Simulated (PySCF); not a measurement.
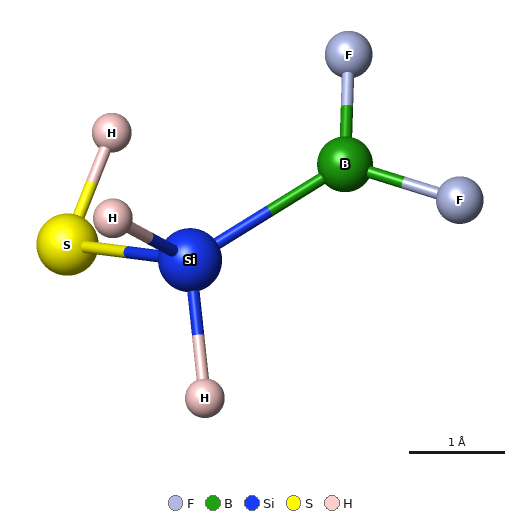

Figure 1. The structure as given in the input (ball-and-stick view, seen at a tilt). Bond lengths as drawn: B–F 1.31 to 1.34 Å, B–Si 1.94 Å, H–S 1.35 Å, H–Si 1.47 to 1.48 Å and S–Si 2.16 Å.

Geometry relaxation of BSiH3SF2

BSiH3SF2, SMILES FB(F)[SiH2]S, computed with PBE0-D3(BJ)/def2-SVP geometry optimisation, gas phase (PySCF 2.14.0).

It belongs to a series of runs on one base structure; here: H on Si replaced by SH.

**Input**
```
{"job": {"xc": "PBE0", "basis": "def2-SVP", "d3": "d3bj", "grid": 1, "shake": 0.01, "kind": "geom"}, "charge": 0, "multiplicity": 1}
F      1.723800    -1.789000    -0.376200
B      1.152550    -0.646000     0.039110
F      2.033900     0.206870     0.497680
Si    -0.754330    -0.290860     0.009970
S     -1.152470     1.773120    -0.467200
H     -1.442370    -0.544860     1.300900
H     -1.528370    -1.004250    -1.017330
H      0.022410     2.275840    -0.039410
```

The first line tells a small driver script what to run in PySCF; the rest is the geometry in Å.

Hardware: 1 CPU thread, shared host.

Launched with:
```bash
OMP_NUM_THREADS=1 python <driver script> task.json out
```

**Output**
```
step   0  E = -913.28249394  max force = 0.041897
step   1  E = -913.28892369  max force = 0.010149
step   2  E = -913.28908511  max force = 0.004415
step   3  E = -913.28936846  max force = 0.001627
step   4  E = -913.28941044  max force = 0.000897
step   5  E = -913.28946988  max force = 0.000827
step   6  E = -913.28947942  max force = 0.000538
step   7  E = -913.28947936  max force = 0.000205
optimisation converged
```

**Trajectory as extended XYZ (Å, eV, eV/Å), 8 frames, from step=0 to step=7**
```
8
Properties=species:S:1:pos:R:3:forces:R:3 step=0 energy=-24851.68249
F     1.7238   -1.7890   -0.3762   -0.7560   0.5204   0.1234
B     1.1525   -0.6460    0.0391    2.1544  -1.5236  -0.3197
F     2.0339    0.2069    0.4977   -0.0307   0.6781   0.2135
Si   -0.7543   -0.2909    0.0100   -1.7446   0.8603   0.0413
S    -1.1525    1.7731   -0.4672    0.1245   0.1900  -0.2118
H    -1.4424   -0.5449    1.3009    0.1818  -0.3109   0.3058
H    -1.5284   -1.0043   -1.0173   -0.0053  -0.4057  -0.2679
H     0.0224    2.2758   -0.0394    0.0760  -0.0086   0.1156
8
Properties=species:S:1:pos:R:3:forces:R:3 step=1 energy=-24851.85745
F     1.6102   -1.8601   -0.3326    0.1230   0.0477   0.0118
B     1.1513   -0.6773    0.0146   -0.4285   0.1966   0.0733
F     2.0229    0.2307    0.4217    0.0305  -0.2051  -0.1006
Si   -0.8507   -0.2173   -0.0041    0.5219  -0.0873  -0.0041
S    -1.0341    1.8625   -0.5347   -0.0421   0.0041  -0.0085
H    -1.4003   -0.5588    1.3431   -0.0969   0.0536   0.0276
H    -1.5639   -1.0224   -1.0308   -0.0974   0.0228  -0.0313
H     0.1208    2.2235    0.0681   -0.0105  -0.0324   0.0319
8
Properties=species:S:1:pos:R:3:forces:R:3 step=2 energy=-24851.86184
F     1.6183   -1.8638   -0.3265   -0.1694  -0.2270  -0.0904
B     1.1372   -0.6881    0.0138    0.1675   0.0143   0.0179
F     2.0485    0.1884    0.3948   -0.1354   0.2169   0.0520
Si   -0.8447   -0.2114   -0.0040    0.1629  -0.0538   0.0165
S    -1.0219    1.8667   -0.5372    0.0117   0.0003  -0.0220
H    -1.4206   -0.5260    1.3419   -0.0190   0.0177  -0.0119
H    -1.5818   -1.0011   -1.0307   -0.0223   0.0192   0.0078
H     0.1210    2.2161    0.0932    0.0042   0.0124   0.0302
8
Properties=species:S:1:pos:R:3:forces:R:3 step=3 energy=-24851.86955
F     1.5872   -1.8872   -0.3317   -0.0119   0.0066   0.0102
B     1.1359   -0.6988    0.0128    0.0512  -0.0190  -0.0382
F     2.0372    0.1918    0.3839    0.0034  -0.0148   0.0119
Si   -0.8311   -0.2101   -0.0043   -0.0837  -0.0171   0.0194
S    -0.9980    1.8676   -0.5408    0.0299   0.0123  -0.0288
H    -1.4236   -0.5064    1.3397    0.0071  -0.0047  -0.0173
H    -1.5829   -0.9892   -1.0301    0.0000   0.0150   0.0192
H     0.1313    2.2131    0.1158    0.0040   0.0217   0.0236
8
Properties=species:S:1:pos:R:3:forces:R:3 step=4 energy=-24851.87070
F     1.5720   -1.9033   -0.3332    0.0038   0.0214   0.0023
B     1.1332   -0.7097    0.0089    0.0104  -0.0169  -0.0074
F     2.0410    0.1732    0.3823    0.0064  -0.0238  -0.0005
Si   -0.8311   -0.2043   -0.0051   -0.0461   0.0080   0.0080
S    -0.9791    1.8750   -0.5464    0.0259  -0.0016  -0.0217
H    -1.4276   -0.4957    1.3373    0.0082  -0.0020  -0.0007
H    -1.5906   -0.9769   -1.0288   -0.0064   0.0112   0.0012
H     0.1382    2.2223    0.1302   -0.0022   0.0038   0.0188
8
Properties=species:S:1:pos:R:3:forces:R:3 step=5 energy=-24851.87231
F     1.5227   -1.9497   -0.3455    0.0261   0.0206  -0.0076
B     1.1188   -0.7456    0.0011   -0.0425  -0.0169   0.0142
F     2.0509    0.1108    0.3750    0.0158  -0.0047   0.0035
Si   -0.8318   -0.1838   -0.0071   -0.0065   0.0333  -0.0116
S    -0.9086    1.8962   -0.5658    0.0082  -0.0200  -0.0027
H    -1.4414   -0.4534    1.3329    0.0104   0.0057   0.0191
H    -1.6193   -0.9287   -1.0288   -0.0048  -0.0011  -0.0196
H     0.1648    2.2350    0.1834   -0.0068  -0.0169   0.0048
8
Properties=species:S:1:pos:R:3:forces:R:3 step=6 energy=-24851.87257
F     1.5199   -1.9515   -0.3503    0.0128   0.0098  -0.0062
B     1.1155   -0.7492    0.0015   -0.0277  -0.0145   0.0063
F     2.0495    0.1038    0.3791    0.0031   0.0039   0.0078
Si   -0.8339   -0.1813   -0.0084    0.0043   0.0123  -0.0092
S    -0.8965    1.8972   -0.5701    0.0040  -0.0080  -0.0020
H    -1.4434   -0.4460    1.3330    0.0067   0.0066   0.0093
H    -1.6246   -0.9215   -1.0318    0.0000  -0.0018  -0.0090
H     0.1696    2.2292    0.1923   -0.0032  -0.0084   0.0029
8
Properties=species:S:1:pos:R:3:forces:R:3 step=7 energy=-24851.87257
F     1.5175   -1.9525   -0.3576   -0.0007  -0.0033  -0.0013
B     1.1101   -0.7541    0.0035   -0.0005  -0.0087  -0.0040
F     2.0438    0.0951    0.3916   -0.0077   0.0068   0.0105
Si   -0.8366   -0.1785   -0.0120    0.0064  -0.0090  -0.0028
S    -0.8787    1.8979   -0.5780   -0.0015   0.0076  -0.0028
H    -1.4462   -0.4341    1.3317   -0.0009   0.0055  -0.0039
H    -1.6302   -0.9133   -1.0375    0.0032  -0.0018   0.0043
H     0.1762    2.2203    0.2036    0.0018   0.0030   0.0000
```

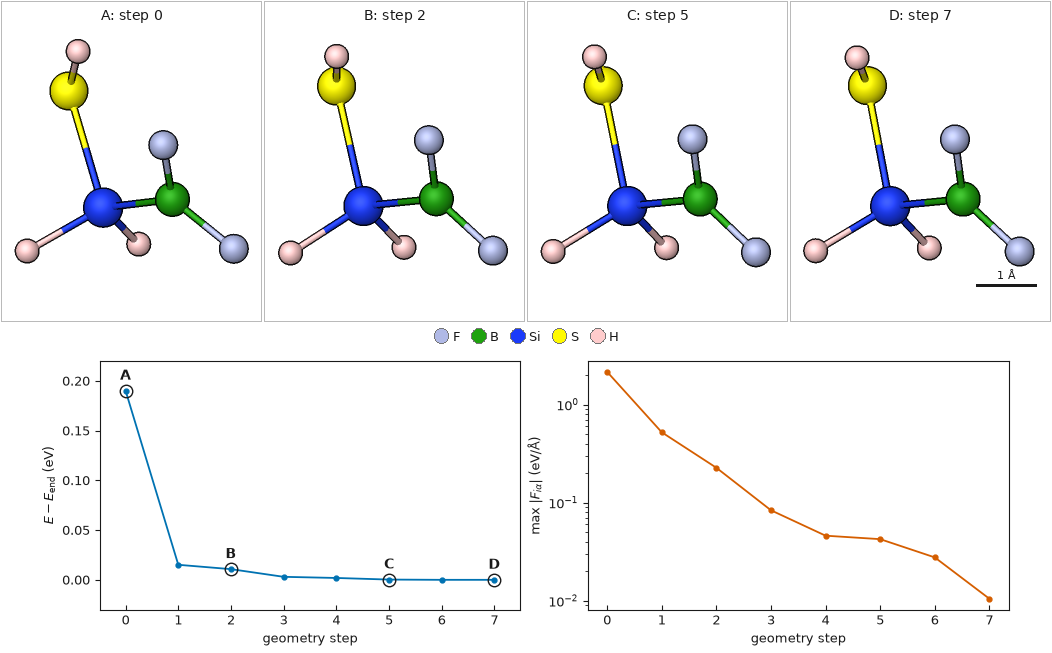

Figure 2. Frames of the relaxation (ball-and-stick view, seen at a tilt) above the curves, on which the letters mark them (steps are counted from 0).

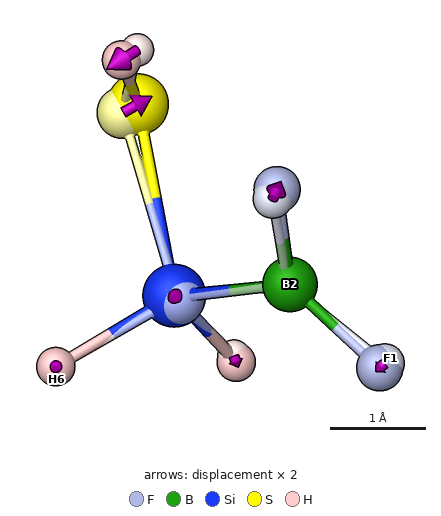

Figure 3. Start (faint) and end (solid) with the displacements as pink arrows, magnified 2 times (ball-and-stick view, seen at a tilt). The two geometries are laid on each other by the best rigid fit. Over 7 geometry steps the energy falls by 0.190 eV. Largest force component: 2.2 eV/Å at the start, 0.011 eV/Å at the end. The atom that moves furthest after the best rigid fit is H8 (0.22 Å). By element the largest moves are H 0.22 Å, S 0.18 Å, F 0.13 Å, Si 0.08 Å, B 0.03 Å. Distances before and after: B2–Si4 1.940 → 2.030 Å, F1–B2 1.344 → 1.316 Å, Si4–H7 1.471 → 1.490 Å, Si4–H6 1.485 → 1.497 Å. Among the angles that change: S5–Si4–H6 105.7° → 113.1°, B2–Si4–H6 114.3° → 109.6°, F1–B2–F3 112.1° → 116.6°. (Atoms are counted from 1 in the order of the input.)

**Summary**

| quantity | value |
| --- | --- |
| outcome | converged |
| total energy | −913.289479 hartree |
| dipole moment | 0.81 D |
| point group | C1 |
| wall time | 25 s |
| peak memory | 0.38 GiB |

Hardware used: one thread of Arm Neoverse V1. The machine was shared with other jobs.
